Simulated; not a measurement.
# Dielectric response of NaH (001) films, part 5 of 5

Aim: the electronic and static ε of rocksalt NaH (001) from films of several thicknesses in a field.

Plane-wave DFT, PBE, built-in PAW (the session's first sound run).

So far. Step 29 (The bulk crystal): The gap is 3.71 eV. Step 30 (Band edges against the vacuum, levels PBE): The program warns that the averaged potential varies by 0.14 eV in the slab's middle, which these edges carry as an error.

### Step 31. The bulk with HSE06, k-mesh 8×8×8

This step: plane-wave DFT, HSE06, built-in PAW.

System of this step: rocksalt NaH. Symmetry: Fm-3m, No. 225, cubic system. Conventional cell: a = 4.880 Å, b = 4.880 Å, c = 4.880 Å, α = 90.00°, β = 90.00°, γ = 90.00°. Na has 6 H at 2.44 Å nearest. Nearest to H lie 6 Na at 2.44 Å. Farther neighbours are not listed.

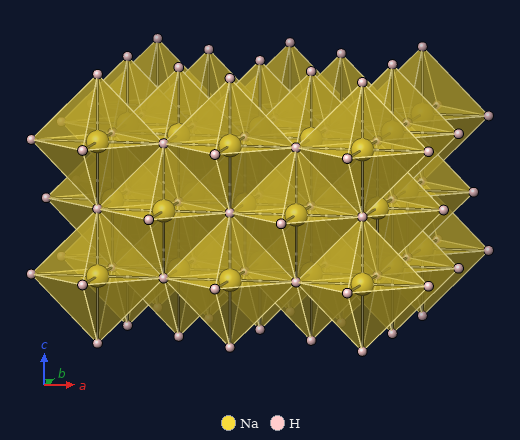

The cell of this step (sodium yellow, hydrogen pink). 2×2×1 conventional cells are drawn. Some periodic images of atoms are drawn too.

A hybrid functional removes part of the gap error, and is affordable in the small bulk cell.

Contents of input.yaml:

```yaml
crystal:
  lattice:
    - [0.0, 2.44, 2.44]
    - [2.44, 0.0, 2.44]
    - [2.44, 2.44, 0.0]
  atoms:
    - { symbol: Na, position: [0.0, 0.0, 0.0] }
    - { symbol: H, position: [0.5, 0.5, 0.5] }
kpoints:
  mp_grid: { grid: [8, 8, 8] }
hamiltonian:
  xc: hse06
scf:
  occupations: { method: fixed }
  convergence: { dr2_threshold: 1.0e-08 }
output:
  eigenvalues: true
checkpoint:
  write: bulk-hse.run
  compress: false
  write_wavefunctions: false
```

Launch:

```sh
$ dft run input.yaml --threads 8 --pin off --max-ram 12288MiB --backend cpu --events-out ev --progress --plain --runs-dir out
```

Numbers of over 12 decimals in the logs are rounded to 6 here.

Output:

```text
[...]
davidson cushion auto → on  (no smearing: the cushion is to keep the highest requested band from converging to the state above it; pin scf.eigensolver.cushion to override)
Crystal: 2 atoms, lattice volume = 29.054 Å³
Basis set: ecut = 420 eV, 537 PW (Γ)
Bands: 9, of which v1, the nominal top of the filled ones, is band 5 counted from 1 (4 counted from 0)
Symmetry: 48 space group operations
[...]
k-points: 29 of 512
[...]
SCF iter   1: F=—  HF=-1502.678417 eV  |F-HF|=—  |Δ(HF+E_count)|=         —  Δρ=5.81e-4  dr2=8.67e-5  ethr=1.77e-3  ⟨swp⟩=2.2  Hψ=1958  notcnv=0
[...]
SCF iter   2: F=-1502.678527 eV  HF=-1502.678492 eV  |F-HF|=3.44e-5  |Δ(HF+E_count)|=   7.48e-5  Δρ=2.08e-4  dr2=6.36e-6  ethr=6.37e-8  ⟨swp⟩=2.0  Hψ=1433  notcnv=0
SCF 1 stopped early in 2 iterations: F = -1502.678527 eV  dr2 = 6.36e-6
[...]
Exchange kernel: α = 0.2500, screened, ω = 0.2079 Å⁻¹, Wigner–Seitz truncation, v(0) = 1046.9032 eV·Å³, q-mesh 8×8×8, nearest image of the exchange supercell L = 27.61 Å, pair-density grid 15×15×15, without the augmentation charges, whose exchange is taken in its separable form by FFT convolution over the k-point mesh (sized by the pseudopotential files, 20×20×20 at the most), smooth part of the exact exchange by density-matrix convolution
Frozen-core exchange: fock
SCF iter   1: F=—  HF=-1502.899337 eV  |F-HF|=—  |Δ(HF+E_count)|=         —  Δρ=5.39e-3  dr2=4.31e-3  ethr=6.36e-7  ⟨swp⟩=5.7  Hψ=1288  notcnv=0
[...]
SCF iter   5: F=-1502.898003 eV  HF=-1502.898003 eV  |F-HF|=5.01e-8  |Δ(HF+E_count)|=   1.08e-5  Δρ=3.59e-5  dr2=6.18e-7  ethr=4.87e-8  ⟨swp⟩=3.0  Hψ=783  notcnv=0
SCF 2 stopped early in 5 iterations: F = -1502.898003 eV  dr2 = 6.18e-7
hybrid outer 1: dexx = +1.305e-3 eV, tail = 5.47e-6 eV
[...]
Frozen-core exchange: fock
SCF iter   1: F=—  HF=-1502.897942 eV  |F-HF|=—  |Δ(HF+E_count)|=         —  Δρ=6.01e-5  dr2=5.96e-7  ethr=2.74e-7  ⟨swp⟩=2.1  Hψ=642  notcnv=0
[...]
SCF iter   3: F=-1502.897941 eV  HF=-1502.897941 eV  |F-HF|=9.54e-9  |Δ(HF+E_count)|=   5.72e-8  Δρ=7.01e-6  dr2=6.07e-9  ethr=2.33e-11  ⟨swp⟩=4.0  Hψ=996  notcnv=0
SCF 3 converged in 3 iterations: F = -1502.897941 eV  dr2 = 6.07e-9
hybrid outer 2: dexx = +5.288e-8 eV, tail = 2.41e-8 eV, Δε = 2.55e-3 eV (about 2.62e-4 eV left of the loop's levels)
hybrid SCF converged: 2 outer / 8 inner (+2 warm-up), last move |dexx| = 5.29e-8 eV, tail = 2.41e-8 eV
[...]
Free energy (F): -1502.897941 eV
Frozen-core exchange: fock
[...]
Internal energy: -1502.897941 eV  (E = F + TS)
E sigma→0 (E₀):  -1502.897941 eV
Fermi energy:    -0.056929 eV
[...]
--- Band table (eV; the first three rows and the last of 29) ---
[...]
```

Elapsed: 3.9 s, on 8 threads of Arm Neoverse N1, shared host; peak memory 1 GiB; 23 s of CPU time.

Numbers from this step:

```yaml
gap_on_the_k_mesh: 4.744 eV
```

The gap is 4.74 eV.

### Step 32. Band edges against the vacuum, levels HSE06

This step: plane-wave DFT, PBE, built-in PAW; band edges against the vacuum, bulk levels by HSE06.

System of this step: NaH (001), 8 units. The cell holds 16 atoms: 8 Na and 8 H. Cell: a = 3.451 Å, b = 3.451 Å, c = 35.080 Å, α = 90.0°, β = 90.0°, γ = 90.0°. It derives from NaH (rocksalt NaH). Vacuum lies along c.

The same line-up with the hybrid's levels.

Contents of align.yaml:

```yaml
surface:
  bulk: { run: bulk.run, levels_from: { run: bulk-hse.run } }
  slab: { run: end8.run, axis: 3 }
  face: plus
  period: 2.44
```

Launch:

```sh
$ dft align-bands align.yaml -- --threads 8 --pin off
```

Output:

```text
plus face
ionisation energy 5.193 eV
electron affinity 0.448 eV
  bulk: levels by hse06 on the potential of pbe; from 16.32 to 18.76 Å its average varies by 0.1410 eV and climbs by +0.0000; the bulk's density to 1.59 % (its layers are strained against the bulk's: take a thicker slab or side, or run the bulk at their strain)
  vacuum: slopes by 0.0000 eV/Å; line-up 4.1339 eV
  of the bulk's run: of the levels' run: its band edges are its mesh's, and a band can turn off it. A run with kpoints.band_path: { path: [VBM, CBM], npoints: 1 } finds the zone's; its band edges are of a coarser mesh than the slab's or the interface's, whose density can shift them: a run under levels_from is taken as it is
[...]
```

Run time: 0.13 s. Hardware: 8 threads.

Numbers from this step:

```yaml
ionisation_energy: 5.193 eV
electron_affinity: 0.4485 eV
```

Check by hand: ionisation energy less affinity, 5.19 − (0.45) = 4.74 eV, is the bulk gap at this level.

The program warns that the averaged potential varies by 0.14 eV in the slab's middle, which these edges carry as an error.

### Step 33. A changed input

This step: plane-wave DFT, PBE, built-in PAW.

System of this step: NaH (001), 3 units. The cell holds 6 atoms: 3 Na and 3 H. Cell: a = 3.451 Å, b = 3.451 Å, c = 22.880 Å, α = 90.0°, β = 90.0°, γ = 90.0°. It derives from NaH (rocksalt NaH). Vacuum lies along c.

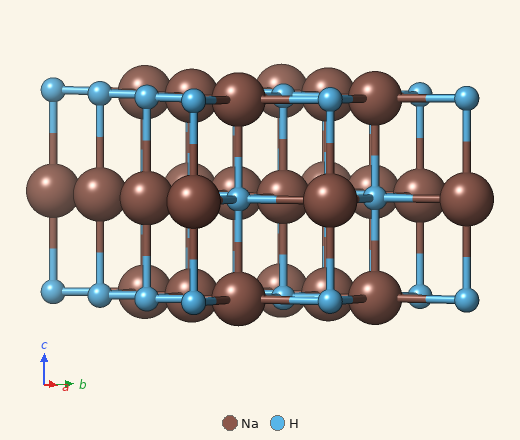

The cell of this step (sodium brown, hydrogen blue). 3×2×1 cells are drawn. Some periodic images of atoms are drawn too.

A run with a changed input: it repeats the earlier run at 0.1 V/Å, 3 units with scf.mixing.algorithm to anderson, scf.mixing.beta to 0.7 and scf.eigensolver.kind to davidson.

Contents of input.yaml:

```yaml
crystal:
  lattice:
    - [3.45068109, 0.0, 0.0]
    - [0.0, 3.45068109, 0.0]
    - [0.0, 0.0, 22.88]
  atoms:
    - { symbol: Na, position: [0.5, 0.5, 0.3957811853] }
    - { symbol: H, position: [0.0, 0.0, 0.394595971] }
    - { symbol: Na, position: [0.0, 0.0, 0.5000000011] }
    - { symbol: H, position: [0.5, 0.5, 0.4999999991] }
    - { symbol: Na, position: [0.5, 0.5, 0.6042188166] }
    - { symbol: H, position: [0.0, 0.0, 0.6054040271] }
kpoints:
  mp_grid: { grid: [8, 8, 1] }
hamiltonian:
  xc: pbe
scf:
  occupations: { method: fixed }
  convergence: { dr2_threshold: 1.0e-10 }
  mixing: { algorithm: anderson, beta: 0.7 }
  eigensolver: { kind: davidson }
efield:
  axis: 3
  dipole_correction: true
  ramp_position: 0.97
  ramp_width: 0.06
  amplitude: 0.1
output:
  write_potential: true
  write_density: true
  volumetric_format: npy
```

Launch:

```sh
$ dft run input.yaml --threads 8 --pin off --max-ram 12288MiB --backend cpu --events-out ev --progress --plain --runs-dir out
```

Output:

```text
[...]
Crystal: 6 atoms, lattice volume = 272.437 Å³
Basis set: ecut = 420 eV, 5297 PW (Γ)
Bands: 21, of which v1, the nominal top of the filled ones, is band 15 counted from 1 (14 counted from 0)
Symmetry: 8 space group operations
k-points: 15 of 64
[...]
SCF iter  10: F=-4507.729697 eV  HF=-4507.729697 eV  |F-HF|=9.09e-13  |Δ(HF+E_count)|=  6.05e-10  Δρ=8.12e-8  dr2=1.18e-11  ethr=1.00e-12  p=0.037 e·Å  D=2.43e-2 V/Å  ΔV_dip=-0.56 eV  dr2_dipole=5.38e-14  V_vac-E_F(+/−)=4.89/3.35 eV  ⟨swp⟩=6.4  Hψ=1071  notcnv=0
SCF 1 converged in 10 iterations: F = -4507.729697 eV  dr2 = 1.18e-11
[...]
SCF converged after 10 iterations
[...]
Free energy (F): -4507.729697 eV
[...]
Internal energy: -4507.729697 eV  (E = F + TS)
E sigma→0 (E₀):  -4507.729697 eV
Fermi energy:    -2.511825 eV
Dipole field:    D = 0.024316 V/Å  (p = 0.036609 e·Å, saw-weighted, corrected)
Work function:   not extracted (applied field tilts the vacuum); planar V_es + V_field profile in the machine report
[...]
--- Band table (eV; the first three rows and the last of 15) ---
  k-point 0: bands = [... 11 lower, -24.8730, -5.9214, -4.8317, -3.5585, 0.5085, 1.0131, 1.6073, 2.4721, ... 2 higher]
  k-point 1: bands = [... 11 lower, -24.8724, -5.7511, -4.6798, -3.4599, 0.6848, 1.1728, 1.7843, 2.6604, ... 2 higher]
  k-point 2: bands = [... 11 lower, -24.8711, -5.2603, -4.2588, -3.2454, 1.1523, 1.5702, 2.2811, 2.9334, ... 2 higher]
  k-point 14: bands = [... 11 lower, -24.8805, -2.8828, -2.6926, -2.5118, 2.1701, 2.1701, 3.3287, 3.3287, ... 2 higher]
```

Elapsed: 2.7 s, on 8 threads; peak memory 0.6 GiB.

This step gave:

```
gap on the k-mesh       : 3.020 eV
dipole along the normal : 0.03661 e·Å
```

```csv
quantity,this run,earlier run,difference
dipole along the normal (e·Å),0.03661,0.03661,-1.6e-7
gap on the k-mesh (eV),3.020,3.020,1.5e-6
```

Nothing in the table moves by 0.01 in its unit (for the dipole 0.5 % and 5e-5 e·Å). The run took 10 SCF cycles against 11.

### Step 34. The same run with other settings: basis.xc_grid = 4 and crystal.symmetry = {"detect": false}

Another changed input: it repeats the earlier run at 0.1 V/Å, 3 units with basis.xc_grid to 4 and crystal.symmetry to detect: false.

Changes to input.yaml since step 33:

```diff
@@ -12,2 +12,3 @@
     - { symbol: H, position: [0.0, 0.0, 0.6054040271] }
+  symmetry: { detect: false }
 kpoints:
@@ -19,4 +20,2 @@
   convergence: { dr2_threshold: 1.0e-10 }
-  mixing: { algorithm: anderson, beta: 0.7 }
-  eigensolver: { kind: davidson }
 efield:
@@ -31 +30,3 @@
   volumetric_format: npy
+basis:
+  xc_grid: 4
```

Output:

```text
[...]
Crystal: 6 atoms, lattice volume = 272.437 Å³
Basis set: ecut = 420 eV, 5297 PW (Γ), exchange–correlation on 96×96×640 points (64 copies of the dense FFT grid, shifted against one another)
Bands: 21, of which v1, the nominal top of the filled ones, is band 15 counted from 1 (14 counted from 0)
Symmetry: 1 space group operations
k-points: 34 of 64 (time reversal used)
[...]
SCF iter   1: F=—  HF=-4509.559112 eV  |F-HF|=—  |Δ(HF+E_count)|=         —  Δρ=3.47e-2  dr2=4.86e0  ethr=3.10e-3  p=0.051 e·Å  D=3.41e-2 V/Å  ΔV_dip=-0.78 eV  dr2_dipole=6.58e-4  V_vac-E_F(+/−)=9.62/8.31 eV  ⟨swp⟩=5.8  Hψ=2879  notcnv=0  defer=129
[...]
SCF iter  11: F=-4507.729562 eV  HF=-4507.729562 eV  |F-HF|=7.28e-12  |Δ(HF+E_count)|=  8.99e-10  Δρ=6.02e-8  dr2=6.46e-12  ethr=1.00e-12  p=0.037 e·Å  D=2.43e-2 V/Å  ΔV_dip=-0.56 eV  dr2_dipole=2.27e-15  V_vac-E_F(+/−)=4.89/3.35 eV  ⟨swp⟩=2.8  Hψ=1720  notcnv=0
SCF 1 converged in 11 iterations: F = -4507.729562 eV  dr2 = 6.46e-12
[...]
SCF converged after 11 iterations
[...]
Free energy (F): -4507.729562 eV
[...]
Internal energy: -4507.729562 eV  (E = F + TS)
E sigma→0 (E₀):  -4507.729562 eV
Fermi energy:    -2.511914 eV
Dipole field:    D = 0.024318 V/Å  (p = 0.036613 e·Å, saw-weighted, corrected)
Work function:   not extracted (applied field tilts the vacuum); planar V_es + V_field profile in the machine report
[...]
--- Band table (eV; the first three rows and the last of 34) ---
  k-point 0: bands = [... 11 lower, -24.8725, -5.9212, -4.8317, -3.5584, 0.5074, 1.0122, 1.6118, 2.4741, ... 2 higher]
  k-point 1: bands = [... 11 lower, -24.8720, -5.7510, -4.6798, -3.4597, 0.6837, 1.1719, 1.7887, 2.6623, ... 2 higher]
  k-point 2: bands = [... 11 lower, -24.8707, -5.2601, -4.2589, -3.2452, 1.1514, 1.5694, 2.2848, 2.9336, ... 2 higher]
  k-point 33: bands = [... 11 lower, -24.8800, -2.8823, -2.6926, -2.5119, 2.1702, 2.1702, 3.3286, 3.3286, ... 2 higher]
```

It took 6.3 s on 8 threads; peak memory 0.85 GiB; 47 s of CPU time.

Numbers from this step:

- gap on the k-mesh: 3.019 eV

| quantity | this run | earlier run | difference |
| --- | --- | --- | --- |
| dipole along the normal (e·Å) | 0.03661 | 0.03661 | 3.6e-6 |
| gap on the k-mesh (eV) | 3.019 | 3.020 | -9.8e-4 |

Nothing in the table moves by 0.01 in its unit (for the dipole 0.5 % and 5e-5 e·Å).

### Step 35. What came out

```json
{"electronic ε from the thickness series": "3.10", "static ε from the thickness series": "9.25", "local electronic ε, middle of 8 units": "3.10", "ionisation energy, levels by PBE": "4.46 eV", "electron affinity, levels by PBE": "0.743 eV", "ionisation energy, levels by HSE06": "5.19 eV", "electron affinity, levels by HSE06": "0.448 eV"}
```

The films give an electronic ε of 3.10 and a static ε of 9.25. The slope of the series and the field inside the thickest film give 3.10 and 3.10, in agreement. Ions raise ε from 3.10 to 9.25. HSE06 levels deepen the valence edge by 0.74 eV on the same PBE surface dipole. The alignment warns that the averaged potential still varies by 0.14 eV in the slab's middle, which the band edges carry as an error. The in-plane lattice constants are held at typed bulk values. Semilocal functionals tend to overestimate the electronic ε a little.

[Logs are printed without paths, hosts, clocks, repeated set-up lines and the standing remarks that a program may print on its own settings, such as how far it seeks lower states.]

[Hosts, paths, dates, database ids (printed as entryN), source tags and the programs' standing remarks are cut or masked in the printed files.]

[Maps of the electrostatic potential energy from the program leave out the sawtooth potential of an applied field or a dipole correction, so their vacuum need not be flat; planar profiles and work functions include it.]
